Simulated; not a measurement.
SiNH4F: several calculations on one system

**1. Relaxation**

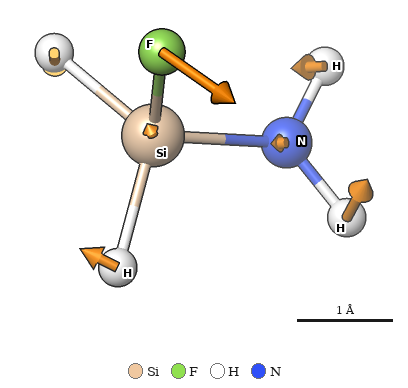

A relaxation of SiNH4F. The starting structure is drawn; orange arrows show the displacements, magnified 5 times. The two geometries are superimposed by the best rigid fit.

Style: ball-and-stick. Shown at a tilt.

The run was meant to prepare an end point of a later path (reaction) calculation, from a guessed geometry; whether the relaxed structure still is that end point isn't judged here.

Level of theory: RKS CAM-B3LYP/def2-SVP.

Input file:
```yaml
crystal:
  periodic: [false, false, false]
  atoms:
    - { symbol: Si, position_ang: [0.183177, -0.074222, 0.039685] }
    - { symbol: F, position_ang: [0.08167, 0.173325, 1.615811] }
    - { symbol: H, position_ang: [1.616567, -0.27671, 0.151457] }
    - { symbol: H, position_ang: [-0.290284, 1.125226, -0.687169] }
    - { symbol: "N", position_ang: [-0.681186, -1.403767, -0.570288] }
    - { symbol: H, position_ang: [-0.470628, -2.364651, -0.328571] }
    - { symbol: H, position_ang: [-1.579817, -1.308702, -1.026426] }
basis:
  gaussian: { orbitals: def2-SVP }
hamiltonian:
  xc: cam_b3lyp
relax:
  f_tol: 0.03
  max_steps: 50
```

Launched with:
```bash
dft run input.yaml --threads 1 --pin off --max-ram 2048MiB --backend cpu --events-out ev --progress --plain --runs-dir out
```

### What happened in the run?

The atom that moves furthest after the best rigid fit is F2 (0.22 Å). By element the largest moves are F 0.22 Å, H 0.17 Å, N 0.04 Å, Si 0.03 Å. Near-neighbour distances that change, for instance: Si1–H3 1.452 → 1.482 Å, Si1–F2 1.599 → 1.627 Å, Si1–N5 1.699 → 1.704 Å. Among the angles between lasting bonds that change: F2–Si1–H3 90.5° → 105.8°, H3–Si1–N5 114.9° → 108.8°, H3–Si1–H4 117.8° → 114.0°. Over 3 accepted moves (4 points after the start) the energy falls by 5.20 kcal/mol. The largest force component goes from 1.3 to 0.022 eV/Å. The line search rejected the trial step at point 2 of the run, counted from 0. The run took 6.9 s on 1 thread of Intel(R) Xeon(R) Platinum 8488C (Sapphire Rapids), with other jobs on the host, peak memory 0.16 GiB.

**2. Relaxation**

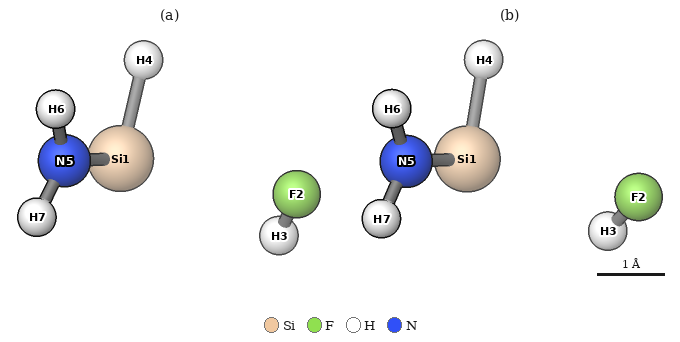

The structure of SiNH₄F before (left) and after (right) a relaxation, at one scale.

A ball-and-stick model, seen at a tilt.

The run was meant to prepare an end point of a later path (reaction) calculation, from a guessed geometry; whether the relaxed structure still is that end point isn't judged here.

These are results of RKS CAM-B3LYP/def2-SVP, not measurements. Settings: no spin polarisation; force threshold 0.03 eV/Å; at most 50 steps.

Q: Describe what moved and what it gained.

A: Over 5 accepted moves (7 points after the start) the energy falls by 0.014 eV. Largest force component: 0.21 eV/Å at the start, 0.022 eV/Å at the end. The line search rejected the trial steps at points 3, 5 of the run, counted from 0. H3 moves most after the best rigid fit: 0.18 Å. By element the largest moves are H 0.18 Å, Si 0.11 Å, F 0.05 Å, N 0.03 Å. Near-neighbour distances that change, for instance: F2–H3 0.926 → 0.935 Å, Si1–H4 1.529 → 1.521 Å. Cost: 9.6 s on 1 thread of Intel(R) Xeon(R) Platinum 8488C (Sapphire Rapids), on a shared host, peak memory 0.15 GiB.

Limits of the set-up: the start holds two separate molecules, 2.7 Å apart at their closest, whose relative position is a soft coordinate and is computed without a dispersion correction.

**3. Path**

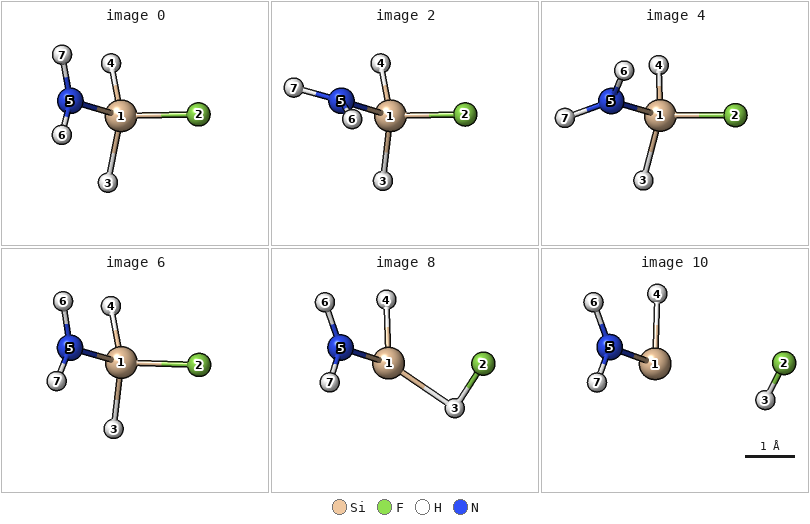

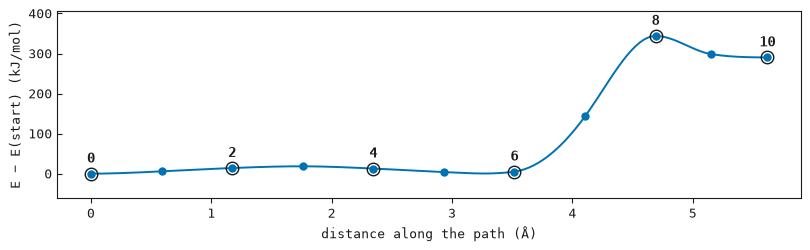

A nudged-elastic-band calculation for SiNH$_{4}$F. Images are numbered from 0 (start) to 10 (end). A ball-and-stick model, seen from a free direction.

The calculation used an electronic-structure code, RKS CAM-B3LYP/def2-SVP. Set-up: 9 movable images; climbing image; force threshold 0.05 eV/Å; iteration limit 60; starting path through a guess of the saddle point.

### Describe the mechanism and the energy profile.

Forward barrier 343.8 kJ/mol, backward barrier 53.6 kJ/mol, with image 8 at the top; the reaction energy is +290.2 kJ/mol. The path has more than one stage, and so few images may leave a stage unresolved. Breaking: Si1–F2 (1.63 → 2.00 at the top → 2.72 Å), Si1–H3 (1.48 → 1.63 at the top → 2.39 Å). Forming: F2–H3 (2.48 → 1.18 at the top → 0.93 Å). The band converged in 17 iterations. The largest component of the band force went from 17 to 0.023 eV/Å. The climbing image converged on the top of the path. Its vibrational analysis gives one imaginary mode (1263i cm⁻¹), as a transition state must have.

The run took 2.8 min on 1 thread of Intel(R) Xeon(R) Platinum 8488C (Sapphire Rapids), with other jobs on the host, peak memory 0.15 GiB.
